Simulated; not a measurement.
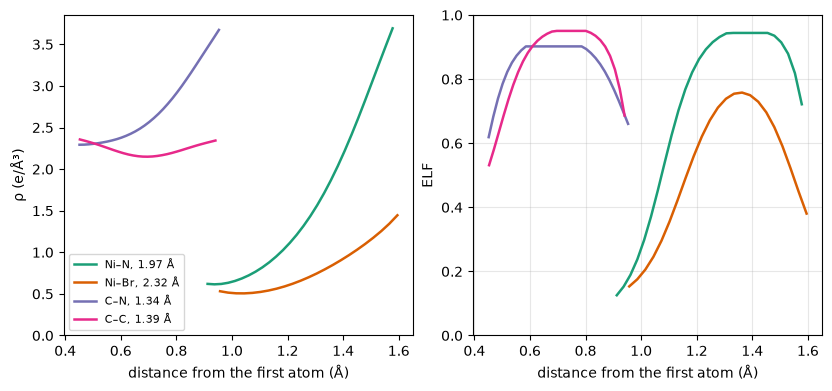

C10H8Br2N2Ni (Ni(bpy)Br2) (triplet). Electron density and ELF along straight lines between neighbouring atoms. The curves leave out the atomic cores.

Geometry: r2SCAN-D4/def2-SVP.

The calculation used an electronic-structure code, UKS PBE0-D4/def2-TZVP.

Input

```
crystal:
  periodic: [false, false, false]
  atoms:
    - {symbol: Ni, position_ang: [-1.643392, -1.657641, 0.004183]}
    - {symbol: N, position_ang: [0.320476, -1.509339, -0.102640]}
    - {symbol: C, position_ang: [1.163971, -2.543606, -0.189957]}
    - {symbol: C, position_ang: [2.544604, -2.364942, -0.243162]}
    - {symbol: C, position_ang: [3.053934, -1.063417, -0.199193]}
    - {symbol: C, position_ang: [2.171284, 0.011012, -0.101560]}
    - {symbol: C, position_ang: [0.794737, -0.243143, -0.053862]}
    - {symbol: C, position_ang: [-0.249513, 0.792541, 0.052359]}
    - {symbol: C, position_ang: [-0.006857, 2.171246, 0.097263]}
    - {symbol: C, position_ang: [-1.088506, 3.045017, 0.195026]}
    - {symbol: C, position_ang: [-2.385643, 2.524843, 0.241939]}
    - {symbol: C, position_ang: [-2.552750, 1.142656, 0.191858]}
    - {symbol: N, position_ang: [-1.511572, 0.307725, 0.104455]}
    - {symbol: H, position_ang: [0.704534, -3.536804, -0.215695]}
    - {symbol: H, position_ang: [3.204123, -3.232405, -0.316208]}
    - {symbol: H, position_ang: [4.132072, -0.886592, -0.236749]}
    - {symbol: H, position_ang: [2.548815, 1.034363, -0.061411]}
    - {symbol: H, position_ang: [1.013202, 2.557284, 0.054410]}
    - {symbol: H, position_ang: [-0.920664, 4.124653, 0.230847]}
    - {symbol: H, position_ang: [-3.258516, 3.177184, 0.314933]}
    - {symbol: H, position_ang: [-3.542036, 0.674988, 0.219331]}
    - {symbol: Br, position_ang: [-2.459336, -2.058814, -2.130391]}
    - {symbol: Br, position_ang: [-2.032957, -2.466799, 2.144225]}
basis:
  gaussian: {orbitals: def2-TZVP, fitting: {mean_field: def2-universal-jkfit}, initial_orbitals: start.molden}
magnetization: {spin_polarized: true, initial_magnetization: 2}
hamiltonian: {xc: pbe0, dispersion: d4}
scf: {omitted_lower_state_checks: [starts]}
output: {orbitals: {seedname: orbitals}}
```

Command:

```sh
dft run in.yaml --threads 8 --pin off --events-out ev --progress --plain --max-ram 19148MiB
```

> What can be read from the curves?

Ni–N (1.97 Å): ρ at the midpoint is about 0.63 e/Å³; the ELF peaks at about 0.95 in the valence shell of N, 0.6 Å from its nucleus, and is about 0.25 at the midpoint.
Ni–Br (2.32 Å): ρ is about 0.56 e/Å³ halfway; the ELF peaks at about 0.75 in the valence shell of Br, 1.0 Å from its nucleus, and is about 0.50 at the midpoint.
C–N (1.34 Å): ρ at the midpoint is about 2.5 e/Å³; the ELF peaks at about 0.90 between the atoms; localised, covalent bonding.
C–C (1.39 Å): ρ is about 2.1 e/Å³ halfway; the ELF peaks at about 0.95 between the atoms (localised, covalent bonding).

Time and hardware: the PBE0-D4/def2-TZVP single point behind this (23 atoms in its input) took 61 s on 8 threads of Intel Xeon 6975P-C. The host was shared with other jobs. The program was a development build.
